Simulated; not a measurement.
# AlAu in the L11 ordering: electron–phonon coupling and resistivity, part 4 of 5

Each step names its level of theory.

So far, coupling constant λ: step 5 (electron–phonon run: q 2×2×2, k 6×6×6, scattering 12×12×12) 0.567. Also resistivity at 300 K (μΩ cm): step 5 8.91. The relaxed cell has a = 3.162, c = 12.045 Å (conventional setting).

The structure was built from a prototype and need not be the compound's stable phase.

**7. Coupling and resistivity, another input**

Level of this step: DFT PBE, scalar-relativistic, plane waves, PAW.

A very wide smearing makes the SCF cycle and the k sums easy.

File input.yaml:

```yaml
crystal:
  lattice:
    - [3.8088469619, 1.5727054072, 1.5727054072]
    - [1.5727054072, 3.8088469619, 1.5727054072]
    - [1.5727054072, 1.5727054072, 3.8088469619]
  atoms:
    - { symbol: Al, position: [0.0, 0.0, 0.0] }
    - { symbol: Au, position: [0.5, 0.5, 0.5] }
kpoints:
  mp_grid: { grid: [6, 6, 6] }
hamiltonian:
  xc: pbe
scf:
  occupations: { method: fermi_dirac, width: 1.0 }
  max_iter: 80
output:
  eigenvalues: true
phonons:
  method: dfpt
  qmesh: [2, 2, 2]
  temperatures: { t_max: 1000, t_step: 50 }
  qpath:
    path:
      - [[0.0, 0.0, 0.0], [0.5, 0.5, 0.5], [0.79886853, 0.20113147, 0.5]]
      - [[0.5, -0.20113147, 0.20113147], [0.5, 0.0, 0.0], [0.0, 0.0, 0.0], [0.35056573, -0.35056573, 0.0]]
      - [[0.64943427, 0.0, 0.35056573], [0.5, 0.0, 0.5], [0.0, 0.0, 0.0]]
    npoints: 10
  electrical_resistivity:
    mesh: [12, 12, 12]
    temperatures: [20.0, 50.0, 77.0, 100.0, 150.0, 200.0, 300.0, 400.0, 600.0, 800.0]
  electron_occupations: "off"
```

Launch:

```bash
dft run input.yaml --threads 4 --pin off --max-ram 8192MiB --backend cpu --events-out ev --progress --plain --runs-dir out
```

Numbers of over 12 decimals in the logs are rounded to 6 here.

What it wrote:

```text
band count auto-derived: 20 (N_el = 22.0; filled up to band 11; 15 by the electrons, moments and atoms)
[...]
Crystal: 2 atoms, lattice volume = 34.774 Å³
Basis set: ecut = 420 eV, 673 PW (Γ), exchange–correlation on 60×60×60 points (8 copies of the dense FFT grid, shifted against one another)
Bands: 20, of which v1, the nominal top of the filled ones, is band 11 counted from 1 (10 counted from 0)
Symmetry: 12 space group operations
k-points: 32 of 216
[...]
SCF iter   1: F=—  HF=-13688.647561 eV  |F-HF|=—  |Δ(HF+E_count)|=         —  Δρ=6.54e-3  dr2=2.58e-2  ethr=1.77e-3  ⟨swp⟩=4.9  Hψ=2751  notcnv=0
[...]
SCF iter   9: F=-13688.641846 eV  HF=-13688.641846 eV  |F-HF|=3.64e-12  |Δ(HF+E_count)|=  5.46e-12  Δρ=5.51e-8  dr2=1.70e-12  ethr=1.00e-12  ⟨swp⟩=5.0  Hψ=2187  notcnv=0
SCF 1 converged in 9 iterations: F = -13688.641846 eV  dr2 = 1.70e-12
[...]
SCF iter   2: F=-13688.641846 eV  HF=-13688.641846 eV  |F-HF|=3.64e-12  |Δ(HF+E_count)|=   7.30e-7  Δρ=1.22e-7  dr2=6.91e-12  ethr=1.00e-12  ⟨swp⟩=5.7  Hψ=2166  notcnv=0
SCF 2 converged in 2 iterations: F = -13688.641846 eV  dr2 = 6.91e-12
[...]
SCF iter   1: F=—  HF=-13688.647561 eV  |F-HF|=—  |Δ(HF+E_count)|=         —  Δρ=6.54e-3  dr2=2.58e-2  ethr=1.77e-3  ⟨swp⟩=4.9  Hψ=2751  notcnv=0
[...]
SCF iter   9: F=-13688.641846 eV  HF=-13688.641846 eV  |F-HF|=3.64e-12  |Δ(HF+E_count)|=  5.46e-12  Δρ=5.56e-8  dr2=1.76e-12  ethr=1.00e-12  ⟨swp⟩=2.0  Hψ=1130  notcnv=0
SCF 3 converged in 9 iterations: F = -13688.641846 eV  dr2 = 1.76e-12
[...]
SCF converged after 9 iterations
Free energy (F): -13688.641846 eV
[...]
Internal energy: -13686.048721 eV  (E = F + TS)
E sigma→0 (E₀):  -13687.345283 eV
Entropy (-TS):   -2.593125 eV (-1296.562 meV/atom)
Fermi energy:    14.073828 eV
[...]
--- Band table (eV; the first three rows and the last of 32) ---
  k-point 0: bands = [... 7 lower, 8.8528, 9.4443, 9.4443, 12.9541, 16.8772, 22.4676, 22.4676, 25.6350, ... 5 higher]
  k-point 1: bands = [... 7 lower, 8.9160, 9.1629, 9.3697, 13.7278, 17.4250, 19.3553, 21.8403, 23.3611, ... 5 higher]
  k-point 2: bands = [... 7 lower, 9.0821, 9.0948, 10.0313, 14.0132, 15.9962, 19.3277, 20.7971, 21.2838, ... 5 higher]
  k-point 31: bands = [... 7 lower, 8.8193, 8.8365, 9.5530, 9.5530, 22.4467, 23.4018, 23.4018, 24.0542, ... 5 higher]
[...]
ASR residual: 8.796e-4 → 0.000e0 eV/Å²; symmetrization residual: 3.129e-8 eV/Å²
  ASR residual per site (eV/Å²): 1.51e-4 8.80e-4
  Γ frequencies (cm⁻¹): 0.00 0.00 0.00 144.51 144.51 248.36
--- Phonons (arbitrary-q DFPT): 4 irreducible q on the 2×2×2 mesh ---
[...]
interpolated dispersion: 73 rows × 6 modes
[...]
--- Electrical resistivity: potentials and phonons of a 2×2×2 supercell ---
[...]
at the Fermi level of each mesh (of a tensor a third of its trace):
[...]
12×12×12                     0.3522              8.7614    0.5655    0.5720          10.631
          6×6×6                     0.3371              8.1989    0.5518    0.5750          10.755
          3×3×3                     0.5184              6.9003    0.7251    0.8369           9.877
  resistivity on the deck's mesh, µΩ·cm:
[...]
20.00     1.0735e-1              no     1.0735e-1     1.0735e-1     1.0735e-1       1.5084e-1         1.0668e-1
     50.00     8.2932e-1              no     8.2932e-1     8.2932e-1     8.2932e-1       9.0109e-1         7.6472e-1
     77.00      1.6234e0              no      1.6234e0      1.6234e0      1.6234e0        1.7140e0          1.5220e0
    100.00      2.3565e0              no      2.3565e0      2.3565e0      2.3565e0        2.4540e0          2.2418e0
    150.00      3.9766e0              no      3.9766e0      3.9766e0      3.9766e0        4.0815e0          3.8530e0
    200.00      5.5663e0              no      5.5663e0      5.5663e0      5.5663e0        5.6846e0          5.4360e0
    300.00      8.6667e0              no      8.6667e0      8.6667e0      8.6667e0        8.8258e0          8.5137e0
    400.00      1.1718e1              no      1.1718e1      1.1718e1      1.1718e1        1.1925e1          1.1534e1
    600.00      1.7782e1              no      1.7782e1      1.7782e1      1.7782e1        1.8091e1          1.7527e1
    800.00      2.3860e1              no      2.3860e1      2.3860e1      2.3860e1        2.4273e1          2.3525e1
[...]
vibrations of 8 cells: unjudged by the run; compare a larger repeat
[...]
```

Wall time 56 s (4 threads of Arm Neoverse V2, shared host); peak memory 0.64 GiB; 3.5 min of CPU time.

The run finished. A setting was moved off its sound value on purpose, so it serves as a test and not as the result.

The fault put into the input: a smearing of electronvolts (smear = ["fd", 1.0]).

The input has a smearing of electronvolts; the first mend is to use a width of one or two tenths of an eV.

**8. Couplings from displaced supercells: RPBE at the same cell**

Displaced supercells give the couplings at their own wavevectors under any functional, without linear response.

This step: DFT RPBE, scalar-relativistic, plane waves, PAW.

input.yaml, the sections that differ from step 7:

```yaml
kpoints:
  mp_grid: { grid: [10, 10, 10] }
hamiltonian:
  xc: rpbe
scf:
  occupations: { method: methfessel_paxton, width: 0.2 }
phonons:
  method: fd
  supercell: [2, 2, 2]
  temperatures: { t_max: 1000, t_step: 50 }
  qpath:
    path:
      - [[0.0, 0.0, 0.0], [0.5, 0.5, 0.5], [0.79886853, 0.20113147, 0.5]]
      - [[0.5, -0.20113147, 0.20113147], [0.5, 0.0, 0.0], [0.0, 0.0, 0.0], [0.35056573, -0.35056573, 0.0]]
      - [[0.64943427, 0.0, 0.35056573], [0.5, 0.0, 0.5], [0.0, 0.0, 0.0]]
    npoints: 10
  commensurate_couplings: { mesh: [12, 12, 12] }
# crystal, output: as in step 7
```

What it wrote:

```text
[...]
Crystal: 16 atoms, lattice volume = 278.189 Å³
Basis set: ecut = 420 eV, 5433 PW (Γ), exchange–correlation on 120×120×120 points (8 copies of the dense FFT grid, shifted against one another)
Bands: 120, of which v1, the nominal top of the filled ones, is band 88 counted from 1 (87 counted from 0)
Symmetry: 96 space group operations
k-points: 19 of 125
[...]
SCF iter   1: F=—  HF=-109635.924693 eV  |F-HF|=—  |Δ(HF+E_count)|=         —  Δρ=4.11e-8  dr2=3.93e-12  ethr=1.00e-12  ⟨swp⟩=3.0  Hψ=5548  notcnv=0
[...]
SCF iter   2: F=-109635.924693 eV  HF=-109635.924693 eV  |F-HF|=5.82e-11  |Δ(HF+E_count)|=  1.46e-11  S|Δr|=    0.00e0  Δρ=2.57e-8  dr2=1.73e-12  ethr=1.00e-12  ⟨swp⟩=2.4  Hψ=4205  notcnv=0
SCF 1 converged in 2 iterations: F = -109635.924693 eV  dr2 = 1.73e-12
[...]
Crystal: 2 atoms, lattice volume = 34.774 Å³
Basis set: ecut = 420 eV, 673 PW (Γ), exchange–correlation on 60×60×60 points (8 copies of the dense FFT grid, shifted against one another)
Bands: 15, of which v1, the nominal top of the filled ones, is band 11 counted from 1 (10 counted from 0)
Symmetry: 12 space group operations
k-points: 116 of 1000
[...]
SCF iter   1: F=—  HF=-13704.492905 eV  |F-HF|=—  |Δ(HF+E_count)|=         —  Δρ=4.38e-3  dr2=1.14e-2  ethr=1.77e-3  ⟨swp⟩=4.2  Hψ=7865  notcnv=0
[...]
SCF iter   9: F=-13704.490587 eV  HF=-13704.490587 eV  |F-HF|=5.46e-12  |Δ(HF+E_count)|=  1.27e-11  S|Δr|=    0.00e0  Δρ=4.57e-8  dr2=9.82e-13  ethr=1.00e-12  ⟨swp⟩=2.0  Hψ=3481  notcnv=0
SCF 2 converged in 9 iterations: F = -13704.490587 eV  dr2 = 9.82e-13
[...]
SCF iter   2: F=-13704.490587 eV  HF=-13704.490587 eV  |F-HF|=2.18e-11  |Δ(HF+E_count)|=   3.56e-6  S|Δr|=    0.00e0  Δρ=5.89e-7  dr2=1.13e-10  ethr=2.86e-12  ⟨swp⟩=5.0  Hψ=6505  notcnv=0
SCF 3 converged in 2 iterations: F = -13704.490587 eV  dr2 = 1.13e-10
[...]
Symmetry: 2 space group operations
k-points: 39 of 125 (time reversal used)
[...]
SCF iter   8: F=-109635.924680 eV  HF=-109635.924680 eV  |F-HF|=0.00e0  |Δ(HF+E_count)|=    0.00e0  S|Δr|=    0.00e0  Δρ=2.36e-8  dr2=3.00e-12  ethr=1.00e-12  ⟨swp⟩=5.0  Hψ=17356  notcnv=0
SCF 4 converged in 8 iterations: F = -109635.924680 eV  dr2 = 3.00e-12
[...]
SCF iter   7: F=-109635.924679 eV  HF=-109635.924679 eV  |F-HF|=1.46e-11  |Δ(HF+E_count)|=  1.46e-11  S|Δr|=    0.00e0  Δρ=3.59e-8  dr2=3.69e-12  ethr=1.00e-12  ⟨swp⟩=4.0  Hψ=17764  notcnv=0
SCF 5 converged in 7 iterations: F = -109635.924679 eV  dr2 = 3.69e-12
[...]
SCF converged after 2 iterations
[...]
Free energy (F): -109635.924693 eV
[...]
Internal energy: -109635.930122 eV  (E = F + TS)
E sigma→0 (E₀):  -109635.926051 eV
Entropy (-TS):   0.005429 eV (0.339 meV/atom)
Fermi energy:    14.078104 eV
[...]
--- Band table (eV; the first three rows and the last of 19) ---
  k-point 0: bands = [... 84 lower, 13.0495, 13.1066, 13.1066, 13.1066, 13.1131, 13.1131, 13.1131, 16.2975, ... 28 higher]
  k-point 1: bands = [... 84 lower, 12.9002, 12.9002, 13.3377, 13.4008, 14.2110, 14.2110, 14.4359, 15.7707, ... 28 higher]
  k-point 2: bands = [... 84 lower, 13.4685, 13.4685, 14.0610, 14.3434, 14.9389, 14.9389, 15.0788, 15.0788, ... 28 higher]
  k-point 18: bands = [... 84 lower, 12.5433, 13.1898, 13.1898, 13.3162, 13.3162, 13.4470, 13.7115, 15.0150, ... 28 higher]
--- Phonons: 2 displaced members + reference (amplitude 0.0025 Å, Σ member SCF iterations 15) ---
  symmetry images taken by strict's conditions (phonons.symmetry_images: auto; settled by the electron–phonon couplings asked for (phonons.commensurate_couplings))
  ASR residual: 6.029e-5 → 0.000e0 eV/Å²; symmetrization residual: 5.062e-5 eV/Å²
  largest component of a force at the reference: 3.9e-28 eV/Å
  ASR residual per site (eV/Å²): 1.65e-5 6.03e-5
  Γ frequencies (cm⁻¹): 0.00 0.00 0.00 143.63 143.63 237.37
[...]
--- Electron–phonon couplings at the supercell's wavevectors ---
  state of the undisplaced supercell: not shown to be the lowest
  width 0.149 eV: 0.3160 states/eV per spin and cell of the deck; 1.7 effective pairs of levels carry the sum of the wavevector with the fewest (too few for a mean over the Fermi surface: type a denser kpoints.mp_grid, or phonons.commensurate_couplings.mesh where the run serves it)
[...]
the sum of the mean-square elements of a wavevector's modes changes by up to 319 % from one width to the next
  largest symmetry spillage (the part of a state that a symmetry operation carries out of the states read, times the state's relative weight): 2.7e-15; largest part of a state at the Fermi level at other wavevectors: 2.8e-15; largest part that the displaced supercells' bands leave out of one (if empty, times its weight): 1.1e-6; largest element of a rigid motion over the largest of one site's: 3.1e-16
--- Electron–phonon couplings at the supercell's wavevectors, on the mesh [12, 12, 12] ---
  state of the deck's cell: not shown to be the lowest (behind its own solve no lower one is searched for)
  the Fermi level of this mesh's own levels, counted from the SCF's: -0.0350 eV
[...]
```

It took 64 s on 4 threads; peak memory 1.7 GiB; 4.1 min of CPU time.

This step gave:

- zero point energy: 0.05048 eV/cell
- highest frequency, solved or plainly interpolated: 286.3 cm⁻¹
- Debye temperature (second moment): 292 K

At the supercell's wavevectors; few wavevectors, no converged lambda. Couplings at the supercell's wavevectors:

```
channel   q1   q2   q3  star  mode  omega (meV)  lambda, width 0.149 eV  lambda, width 0.298 eV  <D²> (eV/Å)², width 0.149 eV  <D²> (eV/Å)², width 0.298 eV
      1    0    0    0     1     4        17.81                0.005454                0.007093                      0.004588                       0.01127
      1    0    0    0     1     5        17.81                0.005454                0.007093                      0.004588                       0.01127
      1    0    0    0     1     6        29.43                0.007373                 0.01999                       0.01694                        0.0868
      1    0    0  0.5     3     1        7.409                 0.02045                 0.08971                        0.1452                        0.7414
      1    0    0  0.5     3     2        9.054                 0.02272                 0.04322                        0.2409                        0.5334
      1    0    0  0.5     3     3        12.51                 0.04485                  0.0313                        0.9086                        0.7378
      1    0    0  0.5     3     4        19.73                  0.1514                 0.07756                         1.044                        0.6227
      1    0    0  0.5     3     5        27.46                 0.04342                  0.1389                        0.5801                         2.159
      1    0    0  0.5     3     6        33.05                 0.02671                 0.03292                        0.5173                        0.7418
      1    0  0.5  0.5     3     1        5.824                  0.3805                  0.1211                        0.7434                        0.4125
      1    0  0.5  0.5     3     2        6.537                 0.02342                   0.034                       0.06512                        0.1648
      1    0  0.5  0.5     3     3        7.622                 9.72e-4                0.006093                      0.003467                       0.03786
      1    0  0.5  0.5     3     4        19.56                  0.2039                 0.07139                         1.141                        0.6963
      1    0  0.5  0.5     3     5        28.24                 0.03805                  0.0618                         0.421                         1.192
      1    0  0.5  0.5     3     6        31.34                 0.00163                0.003968                       0.02366                        0.1004
      1  0.5  0.5  0.5     1     1        7.029                   0.158                   0.111                        0.2657                        0.3403
      1  0.5  0.5  0.5     1     2        7.029                   0.158                   0.111                        0.2657                        0.3403
      1  0.5  0.5  0.5     1     3        11.47                 0.08802                 0.04528                         0.394                        0.3695
      1  0.5  0.5  0.5     1     4        19.14                 0.02013                 0.01527                        0.0344                       0.04757
      1  0.5  0.5  0.5     1     5        19.14                 0.02013                 0.01527                        0.0344                       0.04757
      1  0.5  0.5  0.5     1     6         35.5                  0.4837                   0.163                         2.843                         1.747
```

At the supercell's wavevectors; few wavevectors, no converged lambda. The same on a denser k mesh:

```csv
channel,q1,q2,q3,star,mode,omega (meV),"lambda, width 0.149 eV","lambda, width 0.298 eV","<D²> (eV/Å)², width 0.149 eV","<D²> (eV/Å)², width 0.298 eV"
1,0,0,0,1,4,17.81,3.86e-5,0.002623,3.38e-5,0.004402
1,0,0,0,1,5,17.81,3.86e-5,0.002623,3.38e-5,0.004402
1,0,0,0,1,6,29.43,2.41e-4,0.01529,5.75e-4,0.07007
1,0,0,0.5,3,1,7.409,0.02695,0.106,0.2938,0.7848
1,0,0,0.5,3,2,9.054,0.06085,0.05958,0.9904,0.6585
1,0,0,0.5,3,3,12.51,0.02966,0.0328,0.9224,0.6924
1,0,0,0.5,3,4,19.73,0.017,0.05025,0.1801,0.3614
1,0,0,0.5,3,5,27.46,0.1143,0.2421,2.343,3.371
1,0,0,0.5,3,6,33.05,0.02039,0.0396,0.6059,0.7992
1,0,0.5,0.5,3,1,5.824,0.1857,0.1317,0.2828,0.3011
1,0,0.5,0.5,3,2,6.537,0.02139,0.04581,0.04634,0.149
1,0,0.5,0.5,3,3,7.622,0.01481,0.02299,0.04115,0.09592
1,0,0.5,0.5,3,4,19.56,0.1755,0.07,0.7653,0.4584
1,0,0.5,0.5,3,5,28.24,0.07309,0.101,0.6302,1.308
1,0,0.5,0.5,3,6,31.34,0.008094,0.01277,0.09156,0.217
1,0.5,0.5,0.5,1,1,7.029,0.105,0.1167,0.3644,0.4827
1,0.5,0.5,0.5,1,2,7.029,0.105,0.1167,0.3644,0.4827
1,0.5,0.5,0.5,1,3,11.47,0.06388,0.02817,0.5898,0.3101
1,0.5,0.5,0.5,1,4,19.14,0.004112,0.005882,0.01449,0.02472
1,0.5,0.5,0.5,1,5,19.14,0.004112,0.005882,0.01449,0.02472
1,0.5,0.5,0.5,1,6,35.5,0.08246,0.06405,0.9994,0.9257
```

Among the solved wavevectors the lowest mode, translations apart, is 47 cm⁻¹, so these are real on this k mesh.

**9. Tight relaxation (PBE, JTH PAW)**

The cell is relaxed at this level, with tight thresholds.

This step: DFT PBE, scalar-relativistic, plane waves, JTH PAW.

File input.yaml:

```yaml
crystal:
  lattice:
    - [3.8085384498, 1.5726681666, 1.5726681666]
    - [1.5726681666, 3.8085384498, 1.5726681666]
    - [1.5726681666, 1.5726681666, 3.8085384498]
  atoms:
    - { symbol: Al, position: [0.0, 0.0, 0.0] }
    - { symbol: Au, position: [0.5, 0.5, 0.5] }
kpoints:
  mp_grid: { grid: [12, 12, 12] }
hamiltonian:
  xc: pbe
  pseudopotentials: { kind: paw, source: jth }
scf:
  occupations: { method: methfessel_paxton, width: 0.2 }
output:
  forces: true
  stress: true
  eigenvalues: true
relax:
  adjacent_minimum: "off"
  f_tol: 0.001
  max_steps: 60
  cell: { stress_tol: 0.01 }
```

What it wrote:

```text
[the first part of the log is left out]
  E_hartree    = 190.262059
  E_xc         = -111.348556
  E_vxc        = -127.741552  (∫ρ·V_xc dr)
  E_paw        = -10246.060766  (= ΣΔE_a)
  E_vpaw       = -155.748529  (= ΣTr[D̂ρ^β])
  E_aug_tail   = 0.000065  (compensation charges beyond the density's cutoff)
  E_ewald      = -917.087940
  E_smearing   = 0.000897  (= −TS)
  E_closure    = -0.000000  (closes the sum)
  Σ components = -11084.207645   (vs F -11084.207645, Δ=0.00e0)
[...]
--- Stress (GPa, compression-positive) ---
       -0.000000      -0.000003      -0.000003
       -0.000003      -0.000000      -0.000003
       -0.000003      -0.000003      -0.000000
  P = ⅓ Tr σ = -0.0000 GPa (-0.000 kbar)
--- Band table (eV; the first three rows and the last of 189) ---
[...]
--- Relaxed structure (4 steps of the walk, 4 accepted, 1 SCFs on fresh bases) ---
[...]
cell:  # Å, volume = 34.7646 Å³
    - [3.806852, 1.569718, 1.569718]
    - [1.569718, 3.806852, 1.569718]
    - [1.569718, 1.569718, 3.806852]
  atoms:
    - { symbol: Al, position: [0, 0, 0] }
    - { symbol: Au, position: [0.500000, 0.500000, 0.500000] }
```

It took 13 s on 4 threads; peak memory 0.49 GiB; 48 s of CPU time.

Step by step:

```csv
step,energy less that of the first step (eV),largest force component (eV/Å),pressure (GPa),volume (Å³)
1,0.0000,0.0000,-0.05,34.76
2,0.0000,0.0000,0.02,34.75
3,0.0000,0.0000,-0.01,34.77
4,0.0000,0.0000,0.00,34.76
5,0.0000,0.0000,0.00,34.76
```

The log counts 1 steps on a newly chosen plane-wave basis, not all of them marked here; energy and pressure can jump at such steps.

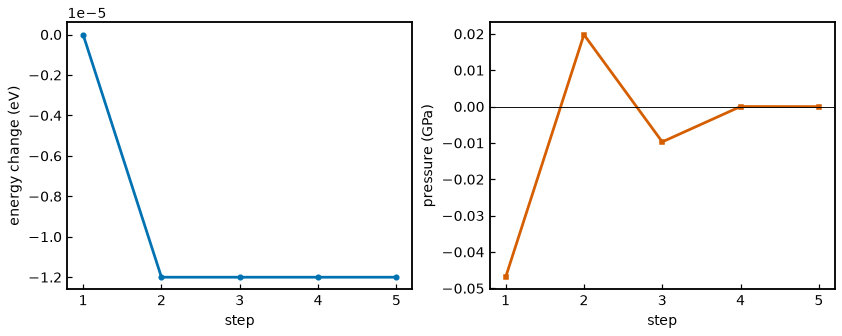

Energy and pressure along the relaxation.

```
conventional cell, symmetrised  before   after  change
                         a (Å)   3.162   3.164  +0.1 %
                         b (Å)   3.162   3.164  +0.1 %
                         c (Å)  12.044  12.031  -0.1 %
              volume (Å³/atom)   17.38   17.38  +0.0 %
```

The relaxed structure:

```
Al Au
1.0
     3.80685    1.56972    1.56972
     1.56972    3.80685    1.56972
     1.56972    1.56972    3.80685
Al Au
1 1
Direct
  0.00000 0.00000 0.00000
  0.50000 0.50000 0.50000
```

This step gave:

| Quantity | Value |
| --- | --- |
| pressure | -2.20e-8 GPa |
| volume per atom | 17.38 Å³ |

The largest force is now zero by symmetry and the largest stress component 3.5e-6 GPa, small enough for phonons.

[end of part 4 of 5]

[Logs are printed without paths, hosts, clocks, repeated set-up lines and the standing remarks that a program may print on its own settings, such as how far it seeks lower states.]

[Hosts, paths, dates, database ids (printed as entryN), source tags and the programs' standing remarks are cut or masked in the printed files.]
